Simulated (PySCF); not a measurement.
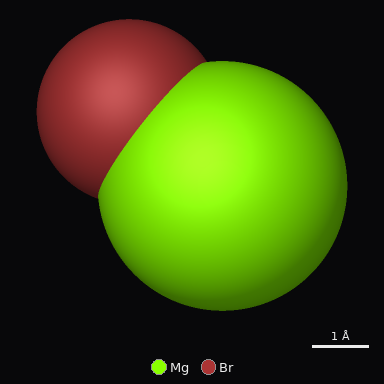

A diatomic species, drawn at its BP86/STO-3G bond length. Charge +1, singlet. Program: PySCF 2.14.0; non-relativistic.

Give the equilibrium distance and the harmonic wavenumber with BP86/STO-3G; CCSD(T)/STO-3G.

The species is MgBr(+).

```json
{"level": "BP86/STO-3G", "r_e (Å)": "2.183", "ω_e (cm⁻¹)": "534"}
{"level": "CCSD(T)/STO-3G", "r_e (Å)": "2.177", "ω_e (cm⁻¹)": "553"}
```

The run warned: fragment energies failed.
